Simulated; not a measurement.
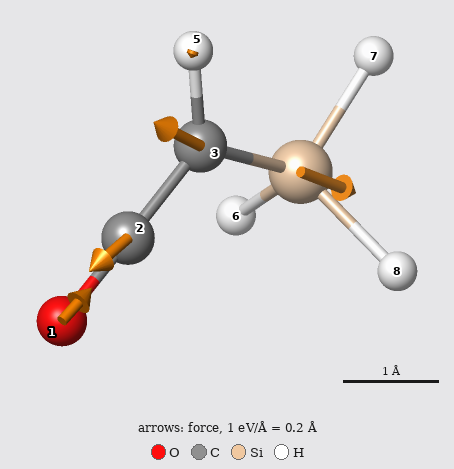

Starting geometry of C2H4OSi with the computed forces as orange arrows. A ball-and-stick model, seen from a free direction.

The run was meant to prepare an end point of a later path (hydrogen shift) calculation, from a guessed geometry; whether the relaxed structure still is that end point isn't judged here.

All numbers below come from RKS PBE-D4/6-31G* in the program. (no spin polarisation; force threshold 0.02 eV/Å; at most 50 steps)

### Is this structure relaxed? If not, where do the atoms go?

It isn't relaxed: the largest force vector, on the Si atom, is 4.78 eV/Å. The final displacements have little in common with the starting forces (cosine between the two patterns 0.08). The largest move after the best rigid fit is that of an H atom, 0.89 Å. Largest moves by element: H 0.89 Å, O 0.75 Å, C 0.29 Å, Si 0.09 Å. Among the contacts that change: C–Si 1.698 → 1.863 Å, C–O 1.209 → 1.181 Å, H–Si 1.481 → 1.501 Å, C–H 1.106 → 1.095 Å. Bond angles that change, for instance: H–Si–H 106.0° → 109.1°, C–Si–H 114.3° → 111.2°, C–Si–H 111.0° → 108.2°. Among other motions, groups turn about C–Si by about 60°. The energy falls by 11.1 kcal/mol in 17 accepted moves (18 points after the start). Largest force component: 4.6 eV/Å at the start, 0.012 eV/Å at the end. The line search rejected the trial step at point 10 of the run, counted from 0. The run took 42 s on 1 thread of Arm Neoverse V1, with other jobs on the host, peak memory 0.13 GiB.
